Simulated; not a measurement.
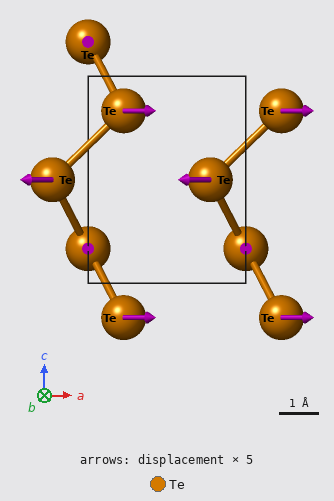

A relaxation of solid Te (built on the trigonal type). The starting structure is drawn; purple arrows show the displacements (the part carried along by the change of the cell is left out), 5 times their true length.

Style: ball-and-stick. Shown: the cell of the calculation, along the b axis.

Theory: DFT PBE, scalar-relativistic, plane waves, PAW.

Input
```yaml
crystal:
  lattice:
    - [4.6986824466, 0.0, 0.0]
    - [-2.3493412233, 4.0691783631, 0.0]
    - [0.0, 0.0, 5.3308124611]
  atoms:
    - { symbol: Te, position: [0.2254, 0.0, 0.8333333333] }
    - { symbol: Te, position: [0.0, 0.2254, 0.1666666667] }
    - { symbol: Te, position: [0.7746, 0.7746, 0.5] }
basis:
  ecutwfc: 600
  ecutrho_ratio: 5
kpoints:
  mp_grid: { grid: [10, 10, 8] }
hamiltonian:
  xc: pbe
scf:
  occupations: { method: gaussian, width: 0.05 }
output:
  forces: true
  stress: true
  eigenvalues: true
relax:
  f_tol: 0.01
  max_steps: 60
  cell: { stress_tol: 0.04 }
```

**What did the optimiser do to the structure, and how much energy did it gain?**

The energy falls by 379 meV per atom in 6 accepted moves (7 points after the start). The largest force component goes from 3.5 to 0.0012 eV/Å. Pressure: 13.93 GPa at the start and −0.01 GPa at the end. The SCF was repeated once at an unchanged geometry on a basis and grid sized afresh for the cell, which shifted the energy by less than 0.05 meV per atom at most. The largest moves relative to the cell, 0.19 Å, are those of Te1, Te2 and Te3. Te2 goes along +b. Cell: a = b 4.699 → 4.521 Å (−3.8 %), c 5.331 → 5.954 Å (+11.7 %). Volume +3.4 %. Among the contacts that change: Te1–Te2 2.554 → 2.889 Å. The space group stays P3_121 (No. 152).

A run of the PBE cell relaxation behind this (3 atoms in its input) took 2.6 min of wall time on 2 threads (processor not recorded). The program was a development build.
